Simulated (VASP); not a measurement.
# 1T-ZrS2 monolayer and its bilayer, part 5 of 6

Aim: relax 1T-ZrS2 monolayer, place its levels against the vacuum, then find how two sheets stack and bind.

VASP 6.6.1, plane waves and PAW; the level of theory is named at each step.

So far. Step 12 (A rigid stacking): Energy at zero smearing: -44.57202 eV.

## (13) Relaxing the bilayer

Level of this step: PBE with D3(BJ); plane waves and PAW (Zr_sv, S) (VASP).

The lowest stacking relaxes at the monolayer's lattice.

Contents of INCAR:

```
SYSTEM = ZrS2
PREC = Normal
ENCUT = 350
EDIFF = 1E-06
NELM = 120
ISMEAR = 0
SIGMA = 0.03
LREAL = .FALSE.
ALGO = Fast
GGA = PE
IVDW = 12
NBANDS = 30
LASPH = .TRUE.
LORBIT = 11
LWAVE = .FALSE.
LCHARG = .FALSE.
KPAR = 4
IBRION = 2
NSW = 50
ISIF = 2
EDIFFG = -0.015
POTIM = 0.4
MAXMIX = 40
IDIPOL = 3
LDIPOL = .TRUE.
DIPOL = 0.5 0.5 0.5
```

Contents of POSCAR:

```
ZrS2
1.0
    3.6424902635      0.0000000000      0.0000000000
   -1.8212451317      3.1544891012      0.0000000000
    0.0000000000      0.0000000000     25.9492749216
Zr S
2 4
Direct
    0.0000000000      0.0000000000      0.3839151100
    0.0000000000      0.0000000000      0.6160848900
    0.3333333300      0.6666666700      0.3275621400
    0.6666666700      0.3333333300      0.4402680800
    0.3333333300      0.6666666700      0.5597319200
    0.6666666700      0.3333333300      0.6724378600
```

Contents of KPOINTS:

```
Automatic mesh
0
Gamma
9 9 1
0 0 0
```

The projector-augmented-wave data sets are Zr_sv and S (PBE family, release 64).

Started as:

```
> mpirun -np 4 vasp_std
```

Log:

```text
[... set-up lines as in an earlier step ...]
 entering main loop
       N       E                     dE             d eps       ncg     rms          rms(c)
[... 5 cycles as in an earlier step ...]
RMM:   6    -0.427089332492E+02    0.43250E+01   -0.12186E+01   799   0.141E+01    0.110E+01
RMM:   7    -0.429518484097E+02   -0.24292E+00   -0.73389E+00   917   0.917E+00    0.492E+00
RMM:   8    -0.430226737832E+02   -0.70825E-01   -0.28641E+00   789   0.762E+00    0.305E+00
RMM:   9    -0.428093299236E+02    0.21334E+00   -0.88484E-01   846   0.478E+00    0.937E-01
RMM:  10    -0.428301823106E+02   -0.20852E-01   -0.26828E-01  1056   0.177E+00    0.850E-01
RMM:  11    -0.428354397238E+02   -0.52574E-02   -0.70536E-02  1108   0.840E-01    0.937E-01
RMM:  12    -0.428336059974E+02    0.18337E-02   -0.27233E-02  1067   0.525E-01    0.902E-01
RMM:  13    -0.428489004798E+02   -0.15294E-01   -0.37885E-02  1024   0.836E-01    0.170E+00
RMM:  14    -0.428657426202E+02   -0.16842E-01   -0.33641E-02  1042   0.716E-01    0.235E+00
RMM:  15    -0.428620343262E+02    0.37083E-02   -0.57118E-03  1036   0.338E-01    0.224E+00
RMM:  16    -0.428540356275E+02    0.79987E-02   -0.37668E-03   999   0.266E-01    0.201E+00
RMM:  17    -0.428838685361E+02   -0.29833E-01   -0.26409E-02  1211   0.777E-01    0.291E+00
RMM:  18    -0.428645896189E+02    0.19279E-01   -0.70948E-03  1004   0.461E-01    0.240E+00
RMM:  19    -0.428578263829E+02    0.67632E-02   -0.36283E-03   983   0.318E-01    0.217E+00
RMM:  20    -0.428290629162E+02    0.28763E-01   -0.20203E-01  1284   0.211E+00    0.350E-01
RMM:  21    -0.428291592957E+02   -0.96379E-04   -0.97782E-03  1022   0.588E-01    0.175E-01
RMM:  22    -0.428295066854E+02   -0.34739E-03   -0.20186E-03  1040   0.171E-01    0.146E-01
RMM:  23    -0.428297459850E+02   -0.23930E-03   -0.21055E-03  1015   0.204E-01    0.900E-02
RMM:  24    -0.428298406395E+02   -0.94655E-04   -0.12255E-03   903   0.177E-01    0.921E-02
RMM:  25    -0.428298730619E+02   -0.32422E-04   -0.20332E-04   925   0.825E-02    0.414E-02
RMM:  26    -0.428299257756E+02   -0.52714E-04   -0.13975E-04  1012   0.388E-02    0.186E-02
RMM:  27    -0.428299710024E+02   -0.45227E-04   -0.71307E-05   999   0.448E-02    0.544E-02
RMM:  28    -0.428299571279E+02    0.13875E-04   -0.68247E-05   944   0.392E-02    0.152E-02
RMM:  29    -0.428299672790E+02   -0.10151E-04   -0.11663E-04  1009   0.432E-02    0.279E-02
RMM:  30    -0.428299691863E+02   -0.19072E-05   -0.15177E-05   843   0.186E-02    0.241E-02
RMM:  31    -0.428299760301E+02   -0.68439E-05   -0.64639E-06   693   0.963E-03    0.249E-02
RMM:  32    -0.428299776936E+02   -0.16635E-05   -0.17357E-05   954   0.215E-02    0.480E-03
RMM:  33    -0.428299790469E+02   -0.13533E-05   -0.32905E-06   559   0.968E-03    0.407E-03
RMM:  34    -0.428299802704E+02   -0.12235E-05   -0.11989E-06   497   0.522E-03    0.179E-03
RMM:  35    -0.428299808944E+02   -0.62400E-06   -0.52079E-07   356   0.341E-03
   1 F= -.44581809E+02 E0= -.44581809E+02  d E =-.445818E+02
 curvature:   0.00 expect dE= 0.000E+00 dE for cont linesearch  0.000E+00
 trial: gam= 0.00000 g(F)=  0.367E-03 g(S)=  0.000E+00 ort = 0.000E+00 (trialstep = 0.100E+01)
 search vector abs. value=  0.367E-03
 bond charge predicted
       N       E                     dE             d eps       ncg     rms          rms(c)
DAV:   1    -0.428298453702E+02    0.13490E-03   -0.35476E-02   810   0.128E+00    0.719E-02
RMM:   2    -0.428306298983E+02   -0.78453E-03   -0.48716E-03   859   0.374E-01    0.329E-01
RMM:   3    -0.428299278386E+02    0.70206E-03   -0.16195E-03   723   0.252E-01    0.628E-02
RMM:   4    -0.428299533470E+02   -0.25508E-04   -0.11633E-03   804   0.128E-01    0.309E-02
RMM:   5    -0.428299420528E+02    0.11294E-04   -0.13819E-04  1016   0.541E-02    0.408E-02
RMM:   6    -0.428299071546E+02    0.34898E-04   -0.85937E-05   812   0.538E-02    0.421E-02
RMM:   7    -0.428299235757E+02   -0.16421E-04   -0.15029E-05   890   0.191E-02    0.248E-02
RMM:   8    -0.428299397409E+02   -0.16165E-04   -0.21184E-05   862   0.278E-02    0.831E-03
RMM:   9    -0.428299427625E+02   -0.30216E-05   -0.47136E-06   625   0.117E-02    0.106E-02
RMM:  10    -0.428299435809E+02   -0.81838E-06   -0.85707E-07   466   0.569E-03
   2 F= -.44582141E+02 E0= -.44582141E+02  d E =-.332255E-03
[...]
WARNING in EDDRMM: call to ZHEGV failed, returncode =   6  3     10
[... from here on, the cycles between the ionic steps are left out ...]
   3 F= -.44582753E+02 E0= -.44582753E+02  d E =-.944522E-03
   4 F= -.44582842E+02 E0= -.44582842E+02  d E =-.103315E-02
   5 F= -.44583040E+02 E0= -.44583040E+02  d E =-.197598E-03
   6 F= -.44583598E+02 E0= -.44583598E+02  d E =-.755736E-03
   7 F= -.44584502E+02 E0= -.44584502E+02  d E =-.165970E-02
   8 F= -.44585475E+02 E0= -.44585475E+02  d E =-.263264E-02
[...]
WARNING in EDDRMM: call to ZHEGV failed, returncode =   6  3     12
   9 F= -.44585958E+02 E0= -.44585958E+02  d E =-.483162E-03
  10 F= -.44587371E+02 E0= -.44587371E+02  d E =-.189647E-02
  11 F= -.44589957E+02 E0= -.44589957E+02  d E =-.448252E-02
  12 F= -.44594110E+02 E0= -.44594110E+02  d E =-.863547E-02
[...]
WARNING in EDDRMM: call to ZHEGV failed, returncode =   8  4     18
  13 F= -.44597608E+02 E0= -.44597608E+02  d E =-.121335E-01
  14 F= -.44597588E+02 E0= -.44597588E+02  d E =-.121137E-01
  15 F= -.44597606E+02 E0= -.44597606E+02  d E =-.121312E-01
[...]
WARNING in EDDRMM: call to ZHEGV failed, returncode =   6  3     19
  16 F= -.44598080E+02 E0= -.44598080E+02  d E =-.474379E-03
  17 F= -.44598078E+02 E0= -.44598078E+02  d E =-.472539E-03
  18 F= -.44598080E+02 E0= -.44598080E+02  d E =-.474468E-03
  19 F= -.44598080E+02 E0= -.44598080E+02  d E =-.473949E-03
 curvature: -10.25 expect dE=-0.117E-02 dE for cont linesearch -0.761E-05
 ZBRENT: accuracy reached
 trial: gam= 0.17033 g(F)=  0.114E-03 g(S)=  0.000E+00 ort =-0.759E-04 (trialstep = 0.204E+01)
 search vector abs. value=  0.313E-03
 bond charge predicted
       N       E                     dE             d eps       ncg     rms          rms(c)
DAV:   1    -0.427905548967E+02    0.10652E-02   -0.13306E-01   720   0.250E+00    0.140E-01
RMM:   2    -0.427908484331E+02   -0.29354E-03   -0.44204E-03   753   0.418E-01    0.101E-01
RMM:   3    -0.427908860103E+02   -0.37577E-04   -0.48974E-04   893   0.132E-01    0.154E-01
RMM:   4    -0.427908899228E+02   -0.39125E-05   -0.84277E-05   965   0.506E-02    0.188E-01
RMM:   5    -0.427908827796E+02    0.71432E-05   -0.33034E-05  1016   0.263E-02    0.935E-02
RMM:   6    -0.427908777917E+02    0.49879E-05   -0.14701E-05   925   0.167E-02    0.118E-02
WARNING in EDDRMM: call to ZHEGV failed, returncode =   6  3     16
RMM:   7    -0.427908832701E+02   -0.54784E-05   -0.58242E-06   749   0.982E-03    0.125E-02
RMM:   8    -0.427908844433E+02   -0.11732E-05   -0.77388E-06   797   0.906E-03    0.760E-03
RMM:   9    -0.427908911033E+02   -0.66599E-05   -0.18669E-06   545   0.620E-03    0.331E-03
RMM:  10    -0.427908935698E+02   -0.24665E-05   -0.28764E-06   579   0.548E-03    0.767E-03
RMM:  11    -0.427908939322E+02   -0.36240E-06   -0.36397E-07   366   0.360E-03
  20 F= -.44598150E+02 E0= -.44598150E+02  d E =-.697304E-04
 trial-energy change:   -0.000070  1 .order   -0.000067   -0.000207    0.000073
 step:   1.5035(harm=  1.5035)  dis= 0.00271  next Energy=   -44.598156 (dE=-0.763E-04)
 reached required accuracy - stopping structural energy minimisation
```

It took 3.9 min on 4 MPI ranks of AMD EPYC 7R43, shared host; peak memory 0.87 GiB.

Parts of OUTCAR (step 13):

```text
   NELECT =      48.0000    total number of electrons

 Edisp (eV)   -1.80646

 E-fermi :  -1.1311

 k-point     1 :       0.0000    0.0000    0.0000
  band No.  band energies     occupation
    ...
     20      -1.7121      2.00000
     21      -1.4785      2.00000
     22      -1.4785      2.00000
     23      -1.3799      2.00000
     24      -1.3799      2.00000
     25       0.2654      0.00000
     26       0.2654      0.00000
     27       0.2908      0.00000
     28       0.2908      0.00000
     29       1.0884      0.00000
    ...

 Edisp (eV)   -1.80726

  Total      -0.24755    -0.24755    -0.23675    -0.00000     0.00000     0.00000
  in kB      -1.33019    -1.33019    -1.27217    -0.00000     0.00000     0.00000
  external pressure =       -1.31 kB  Pullay stress =        0.00 kB

 POSITION                                       TOTAL-FORCE (eV/Angst)
 -----------------------------------------------------------------------------------
      3.64249      0.00000     10.10701         0.000000      0.000000     -0.012061
      3.64249      0.00000     15.84226         0.000000     -0.000000      0.012061
     -0.00000      2.10299      8.64395         0.000000     -0.000000      0.007061
      1.82125      1.05150     11.56563         0.000000      0.000000      0.002544
     -0.00000      2.10299     14.38365        -0.000000      0.000000     -0.002544
      1.82125      1.05150     17.30532        -0.000000      0.000000     -0.007061
 -----------------------------------------------------------------------------------
    total drift:                                0.000000      0.000000      0.000000

  FREE ENERGIE OF THE ION-ELECTRON SYSTEM (eV)
  ---------------------------------------------------
  free  energy   TOTEN  =       -44.5981495539 eV

  energy  without entropy=      -44.5981495539  energy(sigma->0) =      -44.59814955

 vacuum level on the upper side and lower side of the slab         4.759         4.759

[... 10 parts as in an earlier step ...]

[... 9 further parts left out ...]
```

CONTCAR:

```
ZrS2
   1.00000000000000
     3.6424902635000000    0.0000000000000000    0.0000000000000000
    -1.8212451317000000    3.1544891011999998    0.0000000000000000
     0.0000000000000000    0.0000000000000000   25.9492749216000007
  Zr              S
     2     4
Direct
     1.0000000000000000    0.0000000000000000    0.3894910849537266
     1.0000000000000000    0.0000000000000000    0.6105089150462732
     0.3333333300000021    0.6666666699999979    0.3331096850718840
     0.6666666699999979    0.3333333300000021    0.4457013415634921
     0.3333333300000021    0.6666666699999979    0.5542986584365079
     0.6666666699999979    0.3333333300000021    0.6668903149281158
```

The steps of the relaxation:

| step | energy less that of the first step (eV) | largest force (eV/Å) |
| --- | --- | --- |
| 1 | 0.0000 | 0.0493 |
| 2 | -0.0003 | 0.0451 |
| 3 | -0.0009 | 0.0733 |
| 4 | -0.0010 | 0.0977 |
| 5 | -0.0012 | 0.0971 |
| 6 | -0.0018 | 0.0930 |
| 7 | -0.0027 | 0.0899 |
| 8 | -0.0037 | 0.1041 |
| 9 | -0.0041 | 0.1014 |
| 10 | -0.0056 | 0.0926 |
| 11 | -0.0081 | 0.0742 |
| 12 | -0.0123 | 0.0380 |
| 13 | -0.0158 | 0.0684 |
| 14 | -0.0158 | 0.0635 |
| 15 | -0.0158 | 0.0662 |
| 16 | -0.0163 | 0.0287 |
| 17 | -0.0163 | 0.0317 |
| 18 | -0.0163 | 0.0293 |
| 19 | -0.0163 | 0.0319 |
| 20 | -0.0163 | 0.0121 |

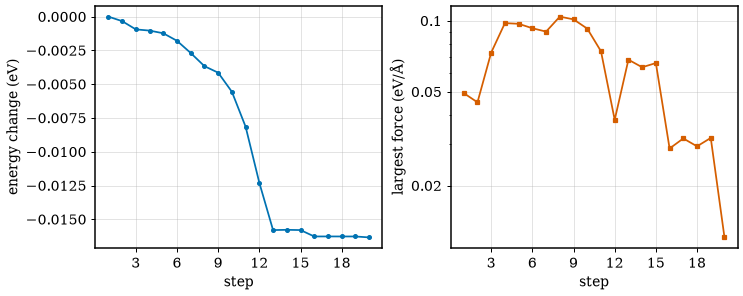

Energy and largest force along the relaxation.

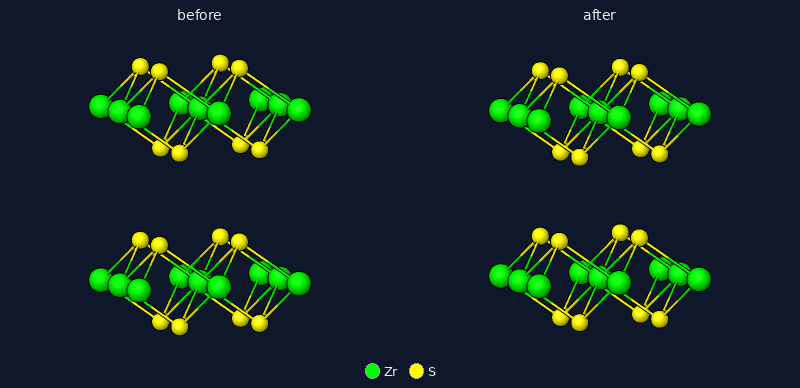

The structure before and after the relaxation, drawn at the same scale.

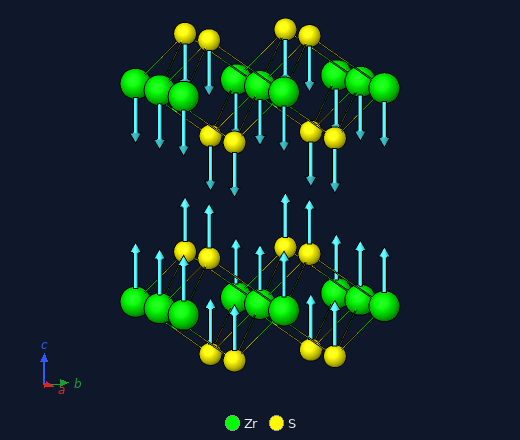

Displacements in the relaxation, exaggerated; the longest in the cell stands for 0.14 Å. 2×2×1 cells are drawn. Some periodic images of atoms are drawn too.

The atoms that moved most (Å):

| atom | dx | dy | dz | length |
| --- | --- | --- | --- | --- |
| Zr1 | 0.000 | 0.000 | 0.145 | 0.145 |
| Zr2 | 0.000 | 0.000 | -0.145 | 0.145 |
| S6 | 0.000 | 0.000 | -0.144 | 0.144 |
| S3 | 0.000 | 0.000 | 0.144 | 0.144 |
| S4 | 0.000 | 0.000 | 0.141 | 0.141 |
| S5 | 0.000 | 0.000 | -0.141 | 0.141 |

Final coordinates:

```cif
data_structure
_symmetry_space_group_name_H-M 'P 1'
_symmetry_Int_Tables_number 1
_cell_length_a 3.6425
_cell_length_b 3.6425
_cell_length_c 25.9493
_cell_angle_alpha 90.000
_cell_angle_beta 90.000
_cell_angle_gamma 120.000
_cell_volume 298.16
loop_
_atom_site_label
_atom_site_type_symbol
_atom_site_fract_x
_atom_site_fract_y
_atom_site_fract_z
_atom_site_occupancy
Zr1 Zr 0.00000 0.00000 0.38949 1
Zr2 Zr 0.00000 0.00000 0.61051 1
S3 S 0.33333 0.66667 0.33311 1
S4 S 0.66667 0.33333 0.44570 1
S5 S 0.33333 0.66667 0.55430 1
S6 S 0.66667 0.33333 0.66689 1
```

Numbers from this step:

| Item | Value |
| --- | --- |
| electronic cycles | 199 |
| free energy (TOTEN) | -44.60 eV |
| Fermi energy | -1.131 eV |
| dipole moment | 0, 0, 0 e·Å |
| gap on the k-mesh | 1.034 eV |
| least direct gap on the k-mesh | 1.645 eV |

The run ended after 20 ionic steps, 0.016 eV below its first step, once the forces on the free atoms met EDIFFG = -0.015.

[end of part 5 of 6]

[Lines on the potential files, build, host, timing and source positions are cut from VASP's logs without a mark.]

[Logs are printed without paths, hosts, clocks, repeated set-up lines and the standing remarks that a program may print on its own settings, such as how far it seeks lower states.]

[Hosts, paths, dates, database ids (printed as entryN), source tags and the programs' standing remarks are cut or masked in the printed files.]

[Runs that stopped without an error message from VASP are left out.]

[In band tables of VASP the shares of atoms and orbitals are scaled to a sum of 1 inside the atoms' spheres.]
